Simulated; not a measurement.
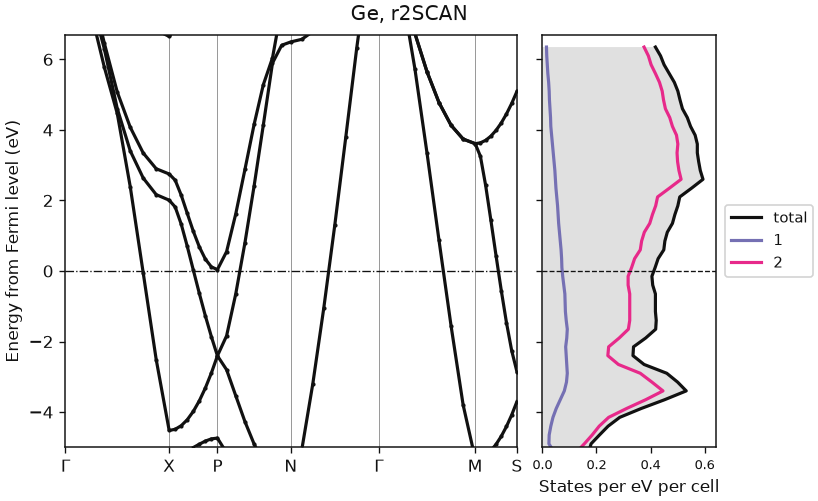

Band structure and density of states. Energies are counted from the Fermi level. The path runs straight from each named point to the next. The partial curves are projected on Löwdin-orthogonalised atomic shells.

System: Ge, space group I4/mmm, 1 atom in the cell, a structure borrowed from another compound.

Level of theory: DFT with r2SCAN, PAW plane waves, no spin polarisation, 14×14×15 k mesh.

The numbered curves are projections. Which is which? The candidates: Ge 4p, Ge 4s.

1 is Ge 4s; 2 is Ge 4p.

Metal, semiconductor or insulator?

A metal: 2 bands cross the Fermi level along this path.

The structure was built from a prototype or by substitution, so it need not be a known phase.

Run time: the run behind this took 22 s on one thread (processor not recorded). The program was a development build.
